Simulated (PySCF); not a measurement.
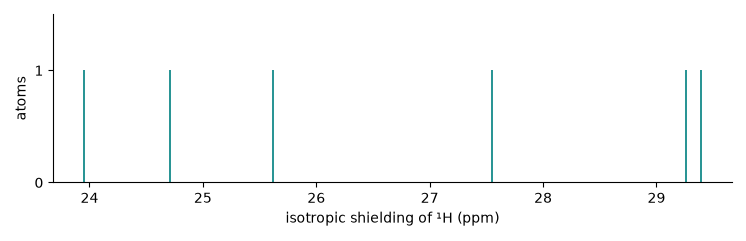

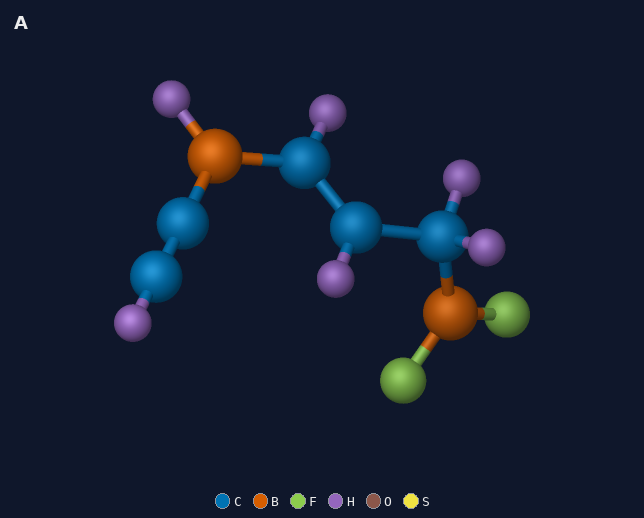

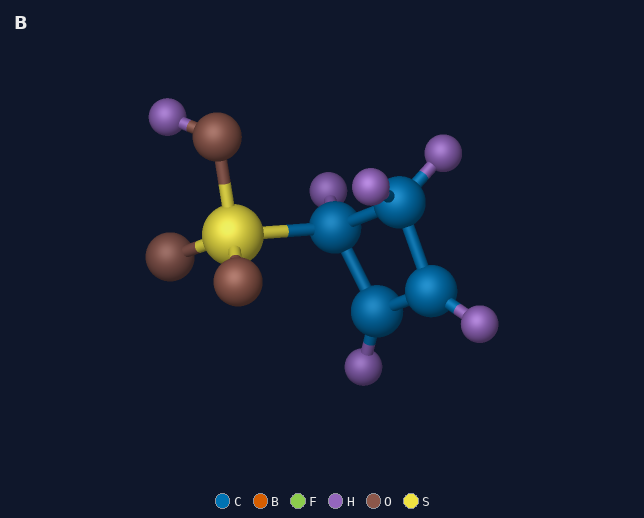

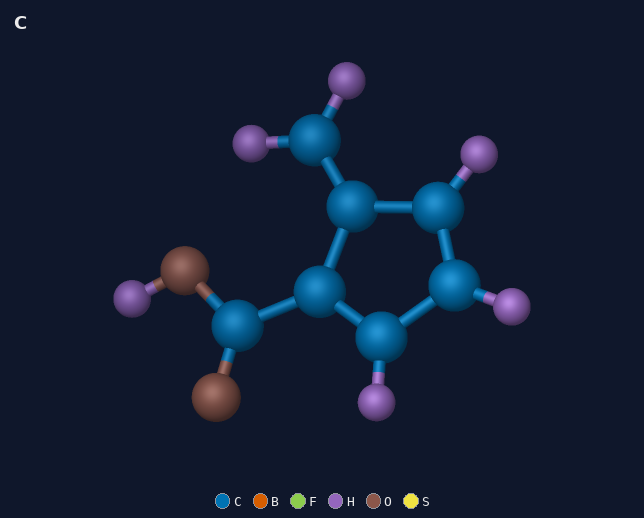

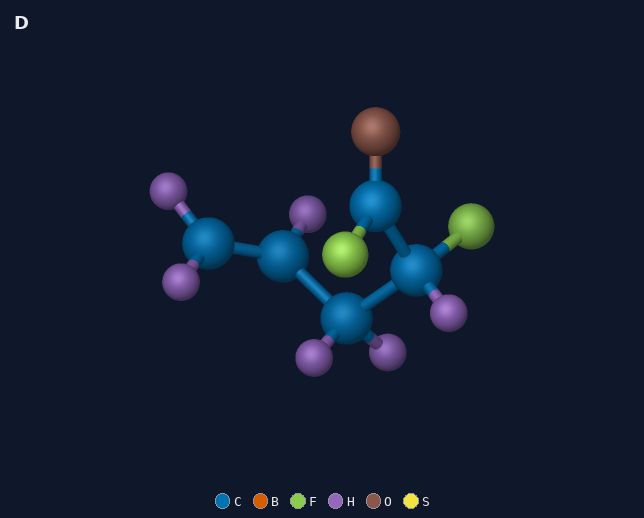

The sticks are computed shieldings of one of the molecules, for one fixed geometry (GFN2-xTB) with near-equal lines merged to their mean. Low shielding means a high chemical shift. Method: GIAO PBE0/pcSseg-1 NMR shielding, non-relativistic, gas phase (PySCF 2.14.0).

**Which molecule gives this pattern?**

A, `C#CB/C=C/CB(F)F`. Its 6 H atoms give lines at 23.95, 24.71, 25.62, 27.55, 29.26, 29.39 ppm.

The geometry is semi-empirical. Around B such bond lengths and angles can be off by a tenth of an ångström or more and by several degrees, and values that hang on the shape move with them.

Time and hardware: 4 timed runs behind this (PBE0/pcSseg-1 NMR shielding; inputs of 14 to 15 atoms) took 36 to 49 s of wall time each, on one thread of Arm Neoverse N1 or Intel Xeon at 2.7 GHz. The hosts were shared with other jobs, which can slow a run.
